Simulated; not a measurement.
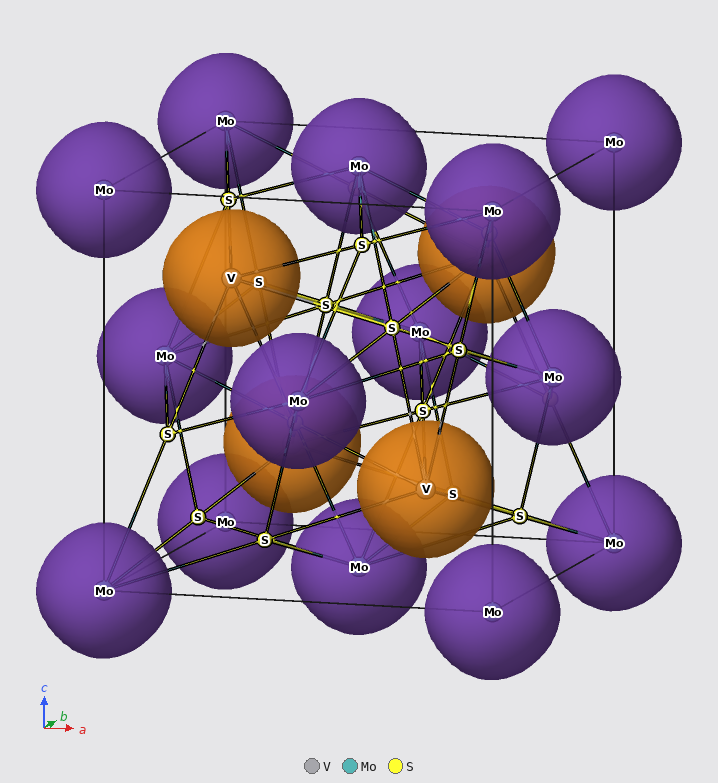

The picture shows: VMoS4. Isosurfaces of the spin density (up minus down) at +0.06 (orange) and −0.06 e/Å³ (purple), seen slightly off an axis. Sticks mark near contacts.

Space group F-43m; a structure generated by program, which may or may not match a known phase; spin-polarised.

The calculation used DFT PBE, scalar-relativistic, plane waves, PAW.

In a PAW calculation such maps are meaningful between the atoms, not at the nuclei.

**Describe the spin distribution.**

The largest spin moments sit on V: +2.3 μB (×4); Mo: −1.3 μB (×4) in one cell of 24 atoms: ferrimagnetic (opposed moments on unlike sites) in this solution. The cell of the calculation (6 atoms) carries 1.1 μB of net spin moment.

The PBE cell relaxation behind this (6 atoms in its input) needed 5.2 min of wall time on one thread of Intel Xeon at 2.5 GHz (Skylake/Cascade Lake), with a peak memory of 0.56 GiB. The host was shared, so the time is rough. The program was a development build.
